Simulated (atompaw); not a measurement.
## Pseudopotential generation for C

- system: carbon (C, Z = 6), core [He], reference valence 2s2 2p0 (an ion of charge +2), valence charge 4.
- method: PAW (atompaw) potential, PBE, scalar-relativistic, made with atompaw 4.2.0.5

### Key numbers

- outcome: generated
- cutoffs needed: 8 Ry and 10 Ry (the cutoffs, on a coarse ladder, from which the occupation-weighted sum of valence levels, in a spherical-Bessel basis at the reference potential, stays within 10 and 1 mRy of its value at 400 Ry); ghost states and empty shells don't enter this sum
- ghost test: no ghost state below the valence levels in the s, p, d, f channels (spherical-Bessel basis up to 400 Ry, 20 bohr box)
- lowest eigenvalue of the overlap operator S in a Bessel basis (separate test): 0.91 (s channel)
- overlap eigenvalues printed by atompaw (projector basis): 0.866, 3.13, 14.5, 33.8
- share of each valence orbital outside the PAW sphere: 2s 6 %, 2p 8 %
- range over which the phases arctan(r u′/u) at the test radius agree within 0.05 rad (a looser test near the poles than one of phase shifts): s: over the whole range computed; p: up to about 3.8 Ry
- valence energy, all-electron and PAW: −15.1994 and −15.1994 Ry
- hardware: 1 CPU thread, shared host

### Input
```
C 6
GGA-PBE scalarrelativistic loggrid 1500 logderivrange -5 5 251
2 2 0 0 0 0
2 1 0
0 0 0
c
v
v
1
2.30 1.95 1.65 1.45
y
-0.35
n
y
-1.4
n
custom polynom vanderbiltortho sinc
2 0.5 vpsmatchnc
2.30
2.30
2.30
2.10
```

The lines that ask for output files, and the closing END, are left off the end of the input.

Run as:
```bash
atompaw < C.input > C.log
```

### The program's output
```
 Completed calculations for C (AE)

 Exchange-correlation type: GGA, Perdew-Burke-Ernzerhof

 Radial integration grid is logarithmic
 r0 =   1.2320561E-03 h =   7.3923368E-03   n =      1500 rmax =   8.0000000E+01

 Scalar relativistic calculation

 AEatom converged in  19 iterations
   nz     =   6.00
   delta  =       2.309388545993E-18

 All Electron Orbital energies:
  n  l      occupancy      energy
  1  0      2.0000000E+00 -2.2677502E+01
  2  0      2.0000000E+00 -2.9677957E+00
  2  1      0.0000000E+00 -2.3346973E+00

 Total energy
   Total                    :      -72.95590526444244

 ---
 Completed calculations for C (SC)

 Exchange-correlation type: GGA, Perdew-Burke-Ernzerhof

 Radial integration grid is logarithmic
 r0 =   1.2320561E-03 h =   7.3923368E-03   n =      1500 rmax =   8.0000000E+01

 Scalar relativistic calculation

 SCatom converged in   1 iterations
   nz     =   6.00
   delta  =       5.080849956142E-18

 Valence Electron Orbital energies:
  n  l      occupancy      energy
   2  0      2.0000000E+00 -2.9677957E+00
   2  1      0.0000000E+00 -2.3346973E+00

 Total energy
   Total                    :      -72.95590526372833
   Valence                  :      -15.19935809956298

 PAW parameters:
       lmax =            1
         rc =    2.3006345556935868
        irc =         1020
   rc_shape =    1.9551344985956269
    rc_vloc =    1.6492463805084752
    rc_core =    1.4543348946620505
   Vloc: VPS match (norm-conservation) with l= 2;e=   5.0000E-01
   Projector type: polynomial pseudization + Vanderbilt ortho.
   Sinc^2 compensation charge shape zeroed at   1.9551E+00

 Number of basis functions     4
 No.   n  nodes  l      Energy         Cp coeff         Occ
  1    2    1    0   -0.2967796E+01  0.6812430E+01  0.2000000E+01
  2  999    2    0   -0.3500000E+00  0.6154878E+01  0.0000000E+00
  3    2    0    1   -0.2334697E+01 -0.6318667E+01  0.0000000E+00
  4  999    1    1   -0.1400000E+01 -0.1578641E+01  0.0000000E+00

 Eigenvalues of overlap operator (in the basis of projectors):
    1        8.66226508E-01
    2        3.13203063E+00
    3        1.44563820E+01
    4        3.37674519E+01

 Orbital leakage outside PAW augmentation regions
   orb  is_core?  %out_of_sphere
   1 0    T           0.00
   2 0    F           6.46
   2 1    F           7.57

 Summary of PAW energies
   Total valence energy     :    -15.19935788826454
   Smooth energy            :      3.27192978482681
   One center               :    -18.47128767309136
   Smooth kinetic           :      2.27308763626893
   Vloc energy              :     -2.42776151756216
   Smooth exch-corr         :     -1.49342817506951
   One-center xc            :     -7.23296529379112
```

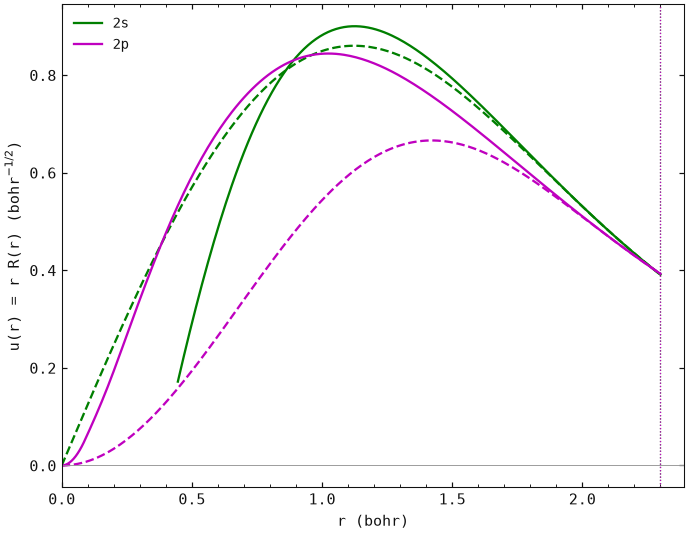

**Figure 1.** Partial waves u(r) = r R(r), all-electron (solid) and pseudo (dashed). Dotted lines mark the matching radii. The innermost oscillations of some all-electron curves aren't drawn. Pseudo-waves: 2s has no node; 2p has no node.

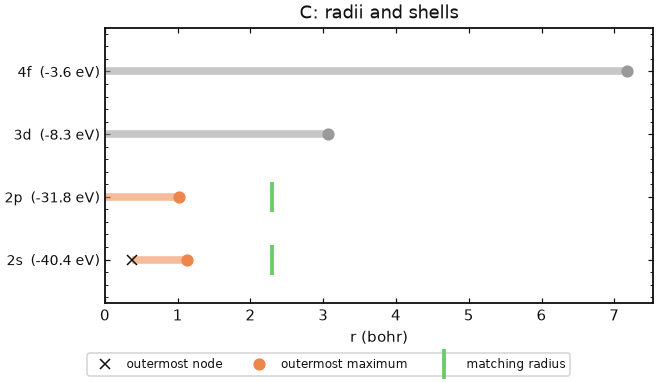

**Figure 2.** Outer shells of the all-electron reference atom: each bar runs from the outermost node (or the nucleus) to the outermost maximum of u(r); the tick is the radius chosen for the pseudo-wave. Shells without a tick have no pseudo-wave of their own. Levels, nodes and maxima are from ld1.x, scalar-relativistic.

- Radii against the shells: 2s: 2.30 bohr, outside the maximum; 2p: 2.30 bohr, outside the maximum.

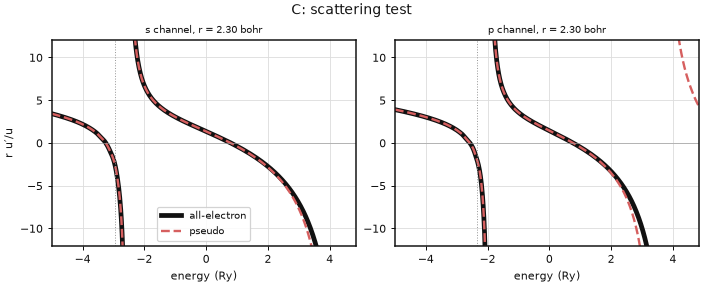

**Figure 3.** Logarithmic derivatives r u′/u at the test radius against energy, all-electron atom (solid) and pseudo-atom (dashed). Here u = r R(r). The dotted line marks the reference energy of the channel.

- Ghost states: the plot shows none: pseudo and all-electron curves have the same branches in all channels drawn. The separate test gives: no ghost state below the valence levels in the s, p, d, f channels.
- Zeros of the logarithmic derivative: s: all-electron -3.3 and 0.8 Ry, pseudo -3.3 and 0.8 Ry; p: all-electron -2.6 and 0.8 Ry, pseudo -2.6 and 0.8 Ry.

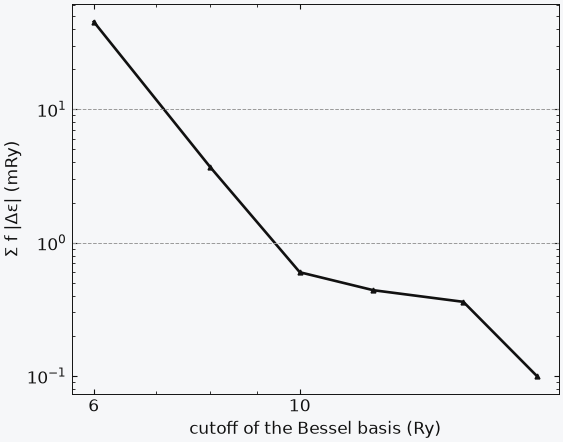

**Figure 4.** The pseudo-atom Hamiltonian at the reference potential is diagonalised in spherical Bessel functions (20 bohr box) up to the cutoff. Curve: occupation-weighted sum of the valence levels' distances from their values at 400 Ry.

- Cutoffs for 10 and 1 mRy in the occupation-weighted sum of levels: 8 Ry and 10 Ry, on the ladder of cutoffs that was run.
- Error at 10 Ry: about 0.6 mRy.

The atompaw run behind this took 0.36 s of wall time on one thread (processor not recorded).
